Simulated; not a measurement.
# Glassy 85SiO2-15Na2O (mol %) (141 atoms): where an added charge goes, part 2 of 4

Does an extra electron or hole in glassy 85SiO2-15Na2O (mol %) (141 atoms) stay spread out, or do the atoms trap it?

Kohn-Sham DFT, RPBE, PAW (set soft_2), plane waves.

The cell: 40 Si, 14 Na and 87 O. The quench rate of 100 K/ps is orders of magnitude faster than experiment. The starting topology of bonds comes from the classical model. Only the Γ point is sampled, in a cell whose shortest periodic width is 12 Å.

So far. Step 2 (Single point at the start): The r.m.s. force at the start is 1.5 eV/Å. Step 3 (Relaxation): The relaxation converged after 18 steps, 14.2 eV below its start, with a largest force component of 0.042 eV/Å.

### 4. Single point at the relaxed geometry

The electronic structure is read at the final geometry, in a run of its own.

input.yaml reads:

```yaml
crystal:
  lattice:
    - [12.48396, 0.0, 0.0]
    - [0.0, 12.48396, 0.0]
    - [0.0, 0.0, 12.48396]
  atoms:
    - { symbol: Si, position: [0.97217, 0.46799, 0.03889] }
    - { symbol: Si, position: [0.2386, 0.35738, 0.78841] }
    - { symbol: Si, position: [0.32279, 0.30573, 0.07154] }
    - { symbol: Si, position: [0.89349, 0.48955, 0.65128] }
    - { symbol: Si, position: [0.04179, 0.67004, 0.58624] }
    - { symbol: Si, position: [0.96183, 0.76906, 0.14108] }
    [... 129 atom lines left out ...]
    - { symbol: O, position: [0.36896, 0.19134, 0.37616] }
    - { symbol: O, position: [0.99476, 0.34536, 0.00291] }
    - { symbol: O, position: [0.15836, 0.16332, 0.34025] }
    - { symbol: O, position: [0.34006, 0.877, 0.60532] }
    - { symbol: O, position: [0.7999, 0.2283, 0.6671] }
    - { symbol: O, position: [0.89703, 0.47765, 0.14677] }
kpoints:
  mp_grid: { grid: [1, 1, 1] }
hamiltonian:
  xc: rpbe
scf:
  occupations: { method: fixed }
output:
  forces: true
  stress: true
  populations: true
  dos:
    method: { smearing: { sigma: 0.15 } }
    de: 0.1
    projected: { site_lists: { Na: [Na], O: [O], Si: [Si] } }
  eigenvalues: true
  write_density: true
  write_potential: true
  volumetric_format: npy
```

Launch:

```
> dft run input.yaml --threads 4 --pin off --max-ram 15872MiB --backend cpu --events-out ev --progress --plain --runs-dir out
```

Numbers of over 12 decimals in the logs are rounded to 6 here.

The program printed:

```text
[...]
Crystal: 141 atoms, lattice volume = 1945.616 Å³
Basis set: ecut = 420 eV, 38089 PW (Γ), exchange–correlation on 180×180×180 points (8 copies of the dense FFT grid, shifted against one another)
Bands: 545, of which v1, the nominal top of the filled ones, is band 404 counted from 1 (403 counted from 0)
Symmetry: 1 space group operations
[...]
k-points: 1
[...]
SCF iter   1: F=—  HF=-96070.648280 eV  |F-HF|=—  |Δ(HF+E_count)|=         —  Δρ=3.90e-3  dr2=3.72e-1  ethr=1.77e-3  ⟨swp⟩=4.0  Hψ=2101  notcnv=0  defer=136
[...]
SCF iter   9: F=-96070.580301 eV  HF=-96070.580301 eV  |F-HF|=2.62e-8  |Δ(HF+E_count)|=   2.95e-7  Δρ=2.22e-6  dr2=8.65e-8  ethr=1.24e-11  ⟨swp⟩=21.0  Hψ=4976  notcnv=0
SCF 1 converged in 9 iterations: F = -96070.580301 eV  dr2 = 8.65e-8
[...]
WARN: The input density's exchange-correlation potential varies sharply where the density is thin. Do not read a vacuum level from v_tot or v_xc, or from such a field of the output density. On a cell that repeats whose density bears no net charge and no dipole along the vacuum's axis use v_es (v_loc + v_h of the components); [...]
SCF converged after 9 iterations
Free energy (F): -96070.580301 eV
[...]
Internal energy: -96070.580301 eV  (E = F + TS)
E sigma→0 (E₀):  -96070.580301 eV
Fermi energy:    4.104848 eV
[...]
--- Forces (eV/Å), atoms counted from 1 ---
  atom   1  Si    -0.00367238    -0.00787932     0.00651234
  atom   2  Si    -0.00839505     0.00590204    -0.02595318
  atom   3  Si    -0.00077365     0.01337652     0.00653085
  atom   4  Si    -0.00740803     0.00222194    -0.01088983
  atom   5  Si     0.00724919    -0.00724432     0.00098307
  atom   6  Si    -0.00372800    -0.01217361     0.01660344
  atom   7  Si    -0.01322231     0.00647287    -0.00321300
  atom   8  Si    -0.00786744     0.01986037     0.01553921
  atom   9  Si    -0.00018291     0.01355429     0.02313536
  atom  10  Si     0.01581153     0.00948013     0.00042807
  atom  11  Si     0.00636957    -0.00690093     0.01751717
  atom  12  Si     0.00133347     0.02464126    -0.00359106
  atom  13  Si     0.01107956    -0.01104634    -0.00906259
  atom  14  Si     0.00677972     0.00830771    -0.00974937
[...]
atom 140  O     -0.01100298     0.00105339     0.01012655
  atom 141  O     -0.00456431    -0.01009504    -0.01243859
  max |Σ_I F_I| component: 2.16e-4 eV/Å
--- Stress (GPa, compression-positive) ---
        0.979125       0.499000      -0.121705
        0.499001       1.495679       0.035917
       -0.121705       0.035917       3.277724
  P = ⅓ Tr σ = 1.9175 GPa (19.175 kbar)
--- Band table (eV) ---
[...]
--- Löwdin populations: 141 sites ---
  site symbol       q [e]
     0     Si      2.2067
     1     Si      2.2040
     2     Si      2.2188
[...]
140      O      6.7912
  spilling = 0.011496 (of n_electrons = 808.000000)
```

It took 37 s on 4 threads of Intel Xeon Platinum 8259CL at 2.50GHz (Skylake/Cascade Lake), shared host; peak memory 3 GiB.

The program notes that the exchange-correlation potential is rough where the density is thin.

Read from the output:

| Property | Result |
| --- | --- |
| free energy | -96070.5803 eV |
| free energy per atom | -681.3516 eV/atom |
| SCF cycles | 9 |
| pressure | 1.918 GPa |
| r.m.s. force component | 0.00932 eV/Å |
| longest force | 0.0439 eV/Å |
| Fermi energy | 4.105 eV |
| gap (highest filled to lowest empty level) | 3.056 eV |
| spilling of the projection | 0.0115 |

Löwdin charges by element (they lack the spilled electrons, 0.066 e an atom on average):

```csv
element,coordination,atoms,mean charge (e),spread,least,most
Na,all,14,0.816,0.0126,0.796,0.841
O,all,87,-0.828,0.064,-1.01,-0.761
Si,all,40,1.75,0.0575,1.59,1.80
```

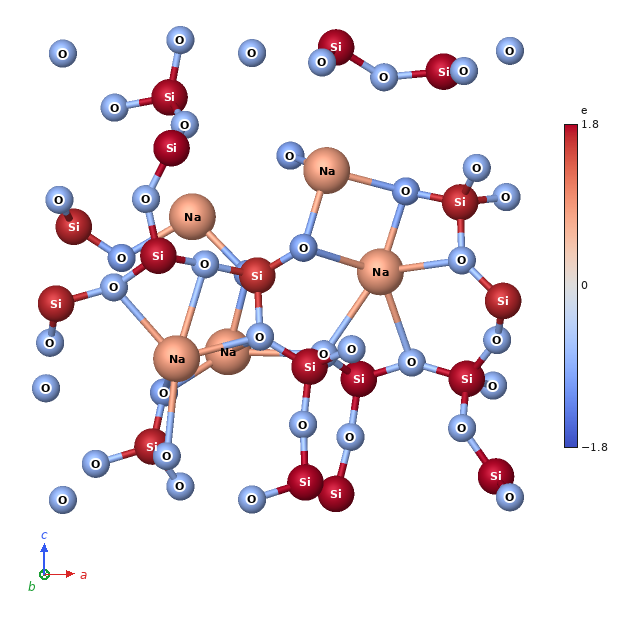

Atoms coloured by Löwdin charge. Drawn is a slice 4 Å thick, seen along the normal of the ac plane. Bonds to atoms that aren't drawn are left out.

Density of states as counts of states in windows of 1 eV (from the Fermi level), total and the larger projections:

```csv
from (eV),to (eV),total,O p,Si p
-10,-9,19.2,13.2,1.7
-9,-8,27.5,19.8,3.8
-8,-7,51.3,39.2,9.7
-7,-6,24.0,18.7,4.2
-6,-5,51.0,42.2,5.0
-5,-4,91.7,81.2,5.2
-4,-3,103.0,95.3,3.3
-3,-2,69.7,66.0,1.4
-2,-1,37.4,35.0,1.0
-1,0,23.7,22.4,0.7
0,1,0.9,0.8,0.0
1,2,0.0,0.0,0.0
2,3,0.9,0.0,0.0
3,4,1.3,0.0,0.1
4,5,13.2,1.2,1.9
```

With fixed occupations the program's Fermi level is the highest filled level; weight inside the gap is the broadening of levels at its edges.

Between -26 and -10 eV lie 281 more states.

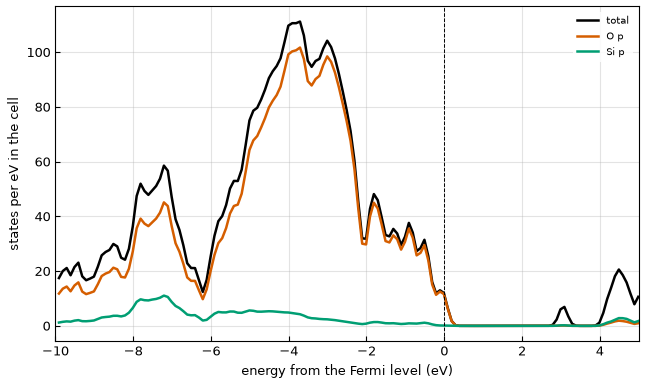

Total and projected density of states, with the broadening of the input.

The levels nearest the highest filled one (over half full), pooled over k-points and spins:

```csv
level less the highest filled one (eV),occupation
-0.532,2
-0.473,2
-0.451,2
-0.316,2
-0.114,2
0,2
3.06,0
4.20,0
4.36,0
4.49,0
4.50,0
4.66,0
```

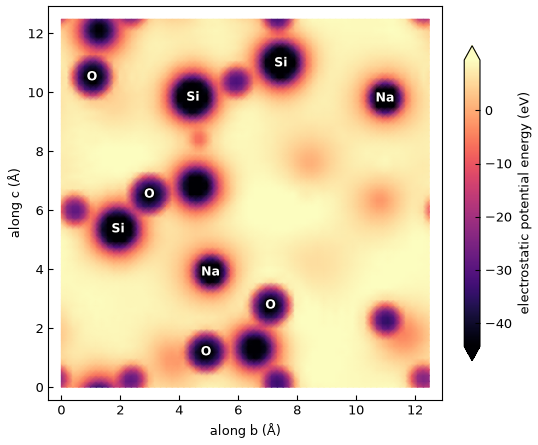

Electrostatic potential energy in the bc plane at fractional x = 0.239, with atoms of Si and Na and O within 0.2 Å of it. With pseudopotentials it is smooth inside the atoms' cores, unlike the true potential.

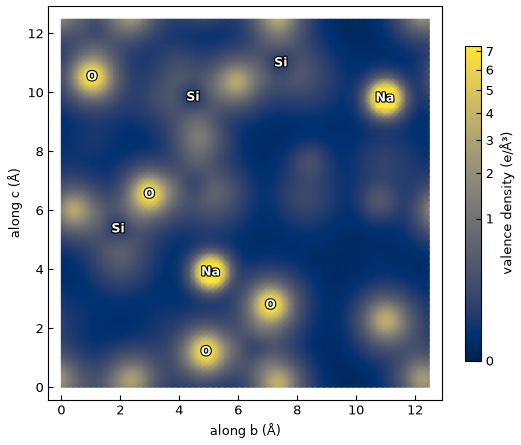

Valence density in the bc plane at fractional x = 0.239, with atoms of Si and Na and O within 0.2 Å of it. It is the smooth field of the valence electrons, not physical close to the nuclei. The colour scale is stretched toward low values.

The highest filled and lowest empty levels differ by 3.06 eV (at Γ alone); a semilocal functional tends to put such gaps too low. In a disordered cell it changes from sample to sample, and tail or defect levels can set it. Mean Löwdin charges: Na +0.82, O -0.83, Si +1.75 e (they miss 1.1 % of the electrons, so they add up to more than the cell's charge).

### 5. An extra electron, atoms held

The electron count changes by one with the atoms held: a vertical process, on a uniform background, with spin and a narrow Fermi–Dirac smearing. Its energy against the neutral cell hangs on the program's zero of potential.

input.yaml reads:

```yaml
crystal:
  lattice:
    - [12.48396, 0.0, 0.0]
    - [0.0, 12.48396, 0.0]
    - [0.0, 0.0, 12.48396]
  atoms:
    [... the 141 atom lines of step 4 ...]
total_charge: -1
kpoints:
  mp_grid: { grid: [1, 1, 1] }
hamiltonian:
  xc: rpbe
scf:
  occupations: { method: fermi_dirac, width: 0.01 }
  lower_state_search: "off"
output:
  forces: true
  stress: true
  populations: true
  dos:
    method: { smearing: { sigma: 0.1 } }
    de: 0.1
    projected: { site_lists: { Na: [Na], O: [O], Si: [Si] } }
  eigenvalues: true
  write_density: true
  write_potential: true
  volumetric_format: npy
magnetization:
  spin_polarized: true
  initial_magnetization: 1
```

The program printed:

```text
[...]
Crystal: 141 atoms, lattice volume = 1945.616 Å³
Basis set: ecut = 420 eV, 38089 PW (Γ), exchange–correlation on 180×180×180 points (8 copies of the dense FFT grid, shifted against one another)
Bands: 546, of which v1, the nominal top of the filled ones, is band 405 counted from 1 (404 counted from 0)
Symmetry: 1 space group operations
[...]
k-points: 1
[...]
Starting moments: Σ|m| = 1 μB on 141 of 141 sites
[...]
SCF iter   1: F=—  HF=-96131.716829 eV  |F-HF|=—  |Δ(HF+E_count)|=         —  Δρ=5.41e-2 (↑5.35e-2 ↓5.41e-2)  dr2=2.27e2  dr2_m=8.78e-3  M=1.000 μB ∫|m|=1.005 μB  β_m=1.00  ethr=3.10e-3  ⟨swp⟩=7.0  Hψ=4700  notcnv=0  defer=62
[...]
spin=Collinear: Resta preconditioning applied to the charge; magnetization (m = ρ↑ − ρ↓) channel mixes plain (no charge-response kernel on spin).
SCF iter   2: F=—  HF=-96080.477691 eV  |F-HF|=—  |Δ(HF+E_count)|=         —  Δρ=2.81e-2 (↑2.80e-2 ↓2.81e-2)  dr2=6.65e1  dr2_m=6.36e-4  M=0.997 μB ∫|m|=1.036 μB  β_m=0.30  ethr=3.10e-3  ⟨swp⟩=2.0  Hψ=2048  notcnv=0  defer=272
[...]
SCF iter  13: F=—  HF=-96063.423861 eV  |F-HF|=—  |Δ(HF+E_count)|=   3.58e-4  Δρ=5.20e-5 (↑5.00e-5 ↓5.20e-5)  dr2=5.08e-6  dr2_m=4.52e-5  M=0.013 μB ∫|m|=0.032 μB  β_m=0.30  ethr=4.06e-9  ⟨swp⟩=3.5  Hψ=1670  notcnv=0  defer=270
[...]
spin-set hold released at iteration 13 (site moments contracting): the magnetisation degrees of freedom join the quasi-Newton model from the next iteration; the mixer history was flushed
SCF iter  14: F=—  HF=-96063.423890 eV  |F-HF|=—  |Δ(HF+E_count)|=   2.93e-5  Δρ=3.55e-5 (↑3.39e-5 ↓3.55e-5)  dr2=2.99e-6  dr2_m=2.09e-5  M=0.018 μB ∫|m|=0.032 μB  β_m=0.62  ethr=6.28e-10  ⟨swp⟩=3.0  Hψ=1632  notcnv=0  defer=270
[...]
SCF iter  19: F=-96063.423961 eV  HF=-96063.423961 eV  |F-HF|=4.37e-10  |Δ(HF+E_count)|=   1.10e-8  Δρ=2.07e-7 (↑2.07e-7 ↓1.68e-7)  dr2=1.59e-9  dr2_m=2.75e-10  M=0.000 μB ∫|m|=0.000 μB  ethr=1.00e-12  ⟨swp⟩=5.0  Hψ=5130  notcnv=0
WARN: the starting moments were not kept: the SCF closed with an absolute magnetisation of 5.0e-5 μB, where they sum to 1 μB in size (141 sites). That is at most 0.1 of that sum. Measured as dr2_m measures the in/out step, that magnetisation stands 1.7e-11 eV from none, [...]
SCF 1 converged in 19 iterations: F = -96063.423961 eV  dr2 = 1.59e-9
[...]
SCF converged after 19 iterations
Magnetization: 0.0000 μB (404.5000 up, 404.5000 down)
Absolute magnetization: 0.0001 μB (∫|ρ↑−ρ↓|, with the PAW one-centre terms)
[...]
Per-site moments (μB) at R_I (Å): [(3.6029511872775945e-8, 0.668322), (7.778957796619889e-8, 0.665357), (7.444194661369033e-8, 0.668102), (-2.2558492356839387e-8, 0.662281), (-4.383566116351737e-8, 0.657889), [...]
Free energy (F): -96063.423961 eV
[...]
Internal energy: -96063.410098 eV  (E = F + TS)
E sigma→0 (E₀):  -96063.417029 eV
Entropy (-TS):   -0.013863 eV (-0.098 meV/atom)
Fermi energy:    7.171259 eV
[...]
--- Forces (eV/Å), atoms counted from 1 ---
  atom   1  Si     0.03497643    -0.00103974     0.01522714
  atom   2  Si     0.14628229    -0.01135956     0.02332692
  atom   3  Si     0.02484635     0.02842796    -0.06058609
  atom   4  Si    -0.04999255    -0.00583270     0.00748232
  atom   5  Si     0.06113637    -0.00114033     0.01158115
  atom   6  Si     0.01462713     0.02121246    -0.01459061
  atom   7  Si     0.07040879     0.01037976     0.02104624
  atom   8  Si     0.01941863     0.00975434    -0.00798381
  atom   9  Si    -0.13608171    -0.01778571     0.01591395
  atom  10  Si    -0.02810413    -0.03265307     0.03070840
  atom  11  Si    -0.01241223     0.01383792    -0.00434718
  atom  12  Si    -0.01529163     0.00809184     0.01821520
  atom  13  Si     0.10043626    -0.03214550    -0.01485390
  atom  14  Si    -0.06990187     0.02994116    -0.00470038
[...]
atom 140  O      0.02743123    -0.00759351    -0.00905735
  atom 141  O     -0.01243785    -0.03073863    -0.01276335
  max |Σ_I F_I| component: 1.10e-4 eV/Å
--- Stress (GPa, compression-positive) ---
        1.268285       0.485481      -0.095334
        0.485482       1.790462       0.027334
       -0.095335       0.027333       3.511408
  P = ⅓ Tr σ = 2.1901 GPa (21.901 kbar)
--- Band table (eV) ---
[...]
--- Löwdin populations: 141 sites ---
  site symbol       q [e]    m [muB]
     0     Si      2.2149     0.0000
     1     Si      2.2178     0.0000
     2     Si      2.2315     0.0000
[...]
140      O      6.7929     0.0000
  spilling = 0.011541 (of n_electrons = 809.000000)
```

Run time: 1.9 min. Hardware: 4 threads; peak memory 5.2 GiB; 7.5 min of CPU time.

The program notes that starting moments were not kept.

An extra electron, atoms held: the energy stands 7.16 eV above that of the reference. An odd electron should give 1 μB; this run ended with the carrier shared between both spins.

The levels nearest the highest filled one (over half full), pooled over k-points and spins:

```csv
level less the highest filled one (eV),occupation
-3.16,1
-3.16,1
0,0.5
0,0.5
1.19,0
1.19,0
1.30,0
1.30,0
```

### 6. An extra electron, atoms relaxed

The atoms now respond to the charge; the energy gained comes from screening by the atoms, from trapping if the charge localises, and from any strain left in the reference.

input.yaml, the sections that differ from step 5:

```yaml
output:
  forces: true
relax:
  f_tol: 0.05
  max_steps: 90
# crystal, total_charge, kpoints, hamiltonian, scf, magnetization: as in step 5
```

The program printed:

```text
[...]
Crystal: 141 atoms, lattice volume = 1945.616 Å³
Basis set: ecut = 420 eV, 38089 PW (Γ), exchange–correlation on 180×180×180 points (8 copies of the dense FFT grid, shifted against one another)
Bands: 546, of which v1, the nominal top of the filled ones, is band 405 counted from 1 (404 counted from 0)
Symmetry: 1 space group operations
[...]
k-points: 1
[...]
Starting moments: Σ|m| = 1 μB on 141 of 141 sites
[...]
SCF iter   1: F=—  HF=-96131.716829 eV  |F-HF|=—  |Δ(HF+E_count)|=         —  Δρ=5.41e-2 (↑5.35e-2 ↓5.41e-2)  dr2=2.27e2  dr2_m=8.78e-3  M=1.000 μB ∫|m|=1.005 μB  β_m=1.00  ethr=3.10e-3  ⟨swp⟩=7.0  Hψ=4700  notcnv=0  defer=62
[...]
SCF iter  16: F=-96063.423961 eV  HF=-96063.423961 eV  |F-HF|=5.65e-8  |Δ(HF+E_count)|=   7.17e-6  Δρ=3.26e-6 (↑3.26e-6 ↓2.30e-6)  dr2=1.63e-7  dr2_m=1.01e-7  M=0.003 μB ∫|m|=0.003 μB  ethr=5.11e-11  ⟨swp⟩=1.0  Hψ=3270  notcnv=0
[...]
SCF 1 converged in 16 iterations: F = -96063.423961 eV  dr2 = 1.63e-7
[...]
relax step   1: F+E_penalty+E_count = -96063.42396065 eV  Δ(F+E_penalty+E_count) = +0.000e0 eV  max|allowed force component| = 1.463e-1 eV/Å  Δτ_max = 0.0000 Å  (16 SCF iters, dr2 threshold 6.25e-5 eV, accepted)
[...]
relax step   2: F+E_penalty+E_count = -96063.43241056 eV  Δ(F+E_penalty+E_count) = -8.450e-3 eV  max|allowed force component| = 9.537e-2 eV/Å  Δτ_max = 0.0169 Å  (7 SCF iters, accepted)
[...]
relax step   3: F+E_penalty+E_count = -96063.43784851 eV  Δ(F+E_penalty+E_count) = -5.438e-3 eV  max|allowed force component| = 2.873e-2 eV/Å  Δτ_max = 0.0293 Å  (8 SCF iters, accepted)
SCF converged after 8 iterations
Magnetization: 0.0000 μB (404.5000 up, 404.5000 down)
Absolute magnetization: 0.0000 μB (∫|ρ↑−ρ↓|, with the PAW one-centre terms)
[...]
Per-site moments (μB) at R_I (Å): [(9.927764199570689e-9, 0.668615), (3.115186779853601e-8, 0.666200), (2.7383561821618893e-8, 0.668987), (6.0612911600589594e-9, 0.661973), (5.703422293521028e-9, 0.657717), [...]
Free energy (F): -96063.437849 eV
[...]
Internal energy: -96063.423986 eV  (E = F + TS)
E sigma→0 (E₀):  -96063.430917 eV
Entropy (-TS):   -0.013863 eV (-0.098 meV/atom)
Fermi energy:    7.147477 eV
[...]
--- Forces (eV/Å), atoms counted from 1 ---
  atom   1  Si     0.00221591     0.00306129     0.00697875
  atom   2  Si     0.00970994    -0.01209427     0.00154138
  atom   3  Si    -0.00324962     0.00271731    -0.00777515
  atom   4  Si     0.01610448    -0.00180997    -0.00918903
  atom   5  Si    -0.00877686     0.01359611     0.00936153
  atom   6  Si    -0.00521251    -0.00072092    -0.00225989
  atom   7  Si     0.00574149    -0.00932163    -0.00817366
  atom   8  Si     0.00047834     0.00278753     0.00556313
  atom   9  Si    -0.01025947    -0.00811720    -0.00865517
  atom  10  Si     0.00516723     0.01428582    -0.00415325
  atom  11  Si    -0.00303043     0.00314370    -0.01164547
  atom  12  Si    -0.01168922     0.00398443    -0.00313312
  atom  13  Si     0.00616630     0.00889336    -0.00855998
  atom  14  Si    -0.00029135     0.00300887    -0.00424903
[...]
atom 140  O     -0.00403453     0.00085870    -0.00083530
  atom 141  O     -0.00144904    -0.00104063     0.00205068
  max |Σ_I F_I| component: 9.75e-5 eV/Å
--- Relaxed structure (3 steps of the walk, 3 accepted, 0 SCFs on fresh bases) ---
  F+E_penalty+E_count = -96063.43784851 eV   max|allowed force component| = 2.873e-2 eV/Å
  atoms:
    - { symbol: Si, position: [0.972049, 0.467704, 0.038524] }
    - { symbol: Si, position: [0.238836, 0.357908, 0.788185] }
    - { symbol: Si, position: [0.322621, 0.305861, 0.071445] }
    - { symbol: Si, position: [0.893078, 0.489366, 0.651115] }
[...]
- { symbol: O, position: [0.896832, 0.477160, 0.146457] }
```

Elapsed: 2.4 min, on 4 threads; peak memory 5.1 GiB.

The relaxation converged after 3 steps, 0.0139 eV below its start, with a largest force component of 0.029 eV/Å.

An extra electron, atoms relaxed: the energy stands 7.14 eV above that of the reference. An odd electron should give 1 μB; this run ended with the carrier shared between both spins.

(Continued in part 3 of 4.)

[Logs are printed without paths, hosts, clocks, repeated set-up lines and the standing remarks that a program may print on its own settings, such as how far it seeks lower states.]

[Hosts, paths, dates, database ids (printed as entryN), source tags and the programs' standing remarks are cut or masked in the printed files.]
